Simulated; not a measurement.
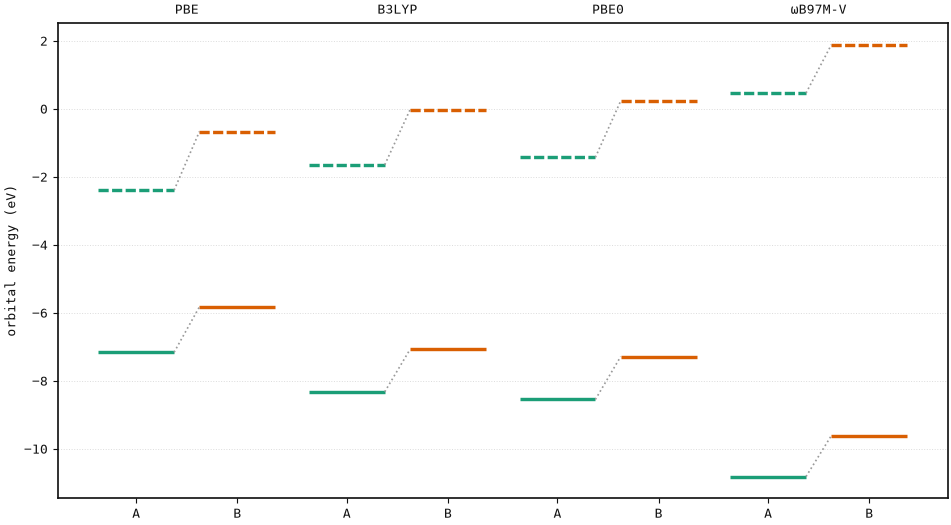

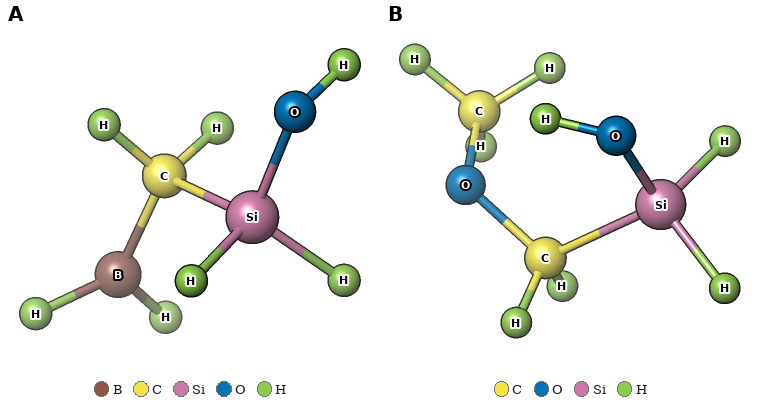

One change: A, CH₇BOSi (SMILES BC[SiH2]O), becomes B, C₂H₈O₂Si (SMILES COC[SiH2]O). BH₂ on C is replaced by CH₃O (bound through O). HOMO (solid) and LUMO (dashed) computed in def2-TZVPP at PBE0-D4/def2-TZVP geometries, both minima by their frequencies, gas phase. Empty levels above zero depend strongly on the basis.

What does the change do to HOMO and LUMO?

Answer. PBE: the HOMO rises by 1.34 eV, the LUMO rises by 1.72 eV, and the separation goes from 4.77 to 5.15 eV. B3LYP: the HOMO rises by 1.25 eV, the LUMO rises by 1.62 eV, and the separation goes from 6.68 to 7.05 eV. PBE0: the HOMO rises by 1.26 eV, the LUMO rises by 1.66 eV, and the separation goes from 7.12 to 7.52 eV. ωB97M-V: the HOMO rises by 1.20 eV, the LUMO rises by 1.42 eV, and the separation goes from 11.28 to 11.50 eV.

Do the functionals agree on the effect?

Answer. They agree on the direction for both levels; the HOMO shift lies between 1.20 and 1.34 eV and the LUMO shift between 1.42 and 1.72 eV, while the separations themselves differ by up to 6.5 eV between functionals.

Note: one conformer of each flexible molecule.
